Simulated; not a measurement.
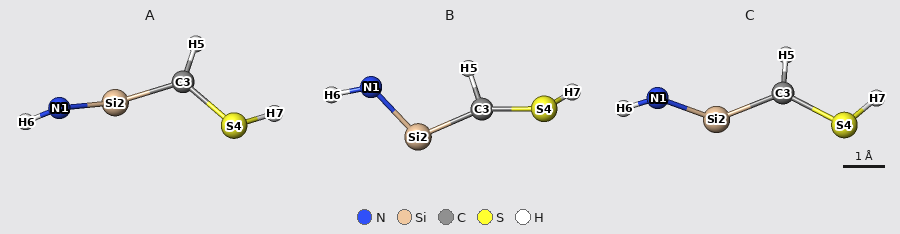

3 geometries from one relaxation of CH₃NSSi, in shuffled order. The picture is a ball-and-stick view, seen face on.



The calculation used an electronic-structure code, RKS PBE-D4/def2-SVP. Settings: force threshold 0.03 eV/Å; at most 250 steps.

Put them in the order of the run, from the start to the converged end.

B, C, A. They are steps 0, 4, 12, at +1.507 eV, +0.127 eV relative to the last. Over 11 accepted moves (12 points after the start) the energy falls by 1.507 eV. Largest force component: 3.8 eV/Å at the start, 0.03 eV/Å at the end. The line search rejected the trial step at point 7 of the run, counted from 0. The largest move after the best rigid fit is that of H5, 1.02 Å. By element the largest moves are H 1.02 Å, Si 0.87 Å, N 0.72 Å, C 0.68 Å, S 0.48 Å. Among the contacts that change: C3–S4 1.593 → 1.732 Å, N1–Si2 1.710 → 1.634 Å, Si2–C3 1.741 → 1.804 Å, C3–H5 1.060 → 1.105 Å. Among the angles between lasting bonds that change: Si2–C3–S4 156.5° → 124.4°, N1–Si2–C3 107.8° → 133.0°, Si2–C3–H5 94.3° → 113.4°.

Time and hardware: the run behind this (7 atoms in its input) took 21 s of wall time on 2 threads of Arm Neoverse V1. Launch command: `dft run in.yaml --threads 2 --pin off --events-out ev --progress --plain --max-ram 4352MiB`. The host was shared with other jobs. The program was a development build.
